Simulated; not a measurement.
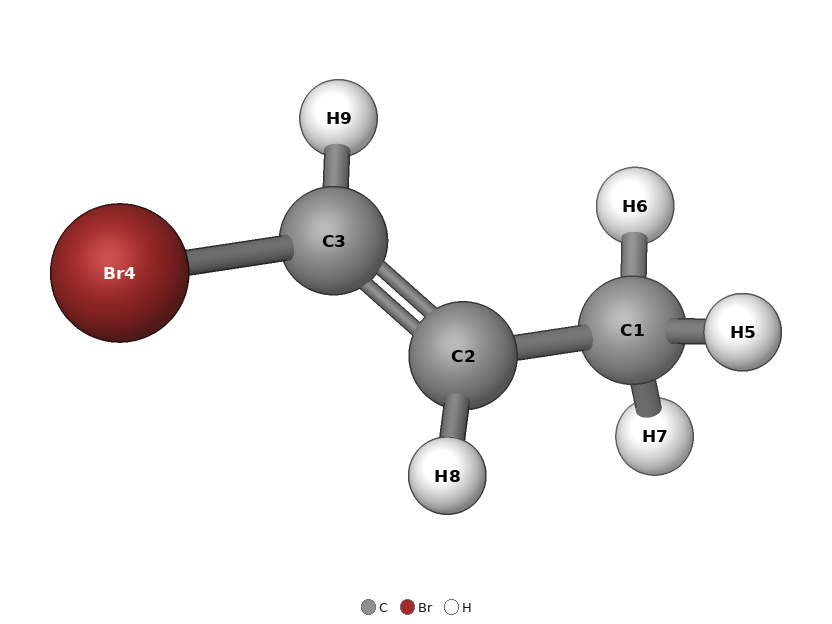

Numbered structure. The computed structure is the end point of a PBE0-D4/def2-TZVP optimisation.

What are the angles C2–C1–H6, C2–C1–H5, C1–C2–C3, C1–C2–H8, C3–C2–H8, C2–C3–Br4, C2–C3–H9, Br4–C3–H9?

```csv
angle,degrees
C2–C1–H6,111.7
C2–C1–H5,110.7
C1–C2–C3,123.3
C1–C2–H8,117.5
C3–C2–H8,119.2
C2–C3–Br4,123.3
C2–C3–H9,123.9
Br4–C3–H9,112.8
```

Cost: the PBE0-D4/def2-TZVP relaxation behind this (9 atoms in its input) took 17 s (wall time) on 4 threads of Arm Neoverse V1. The host was shared with other jobs. The program was a development build.
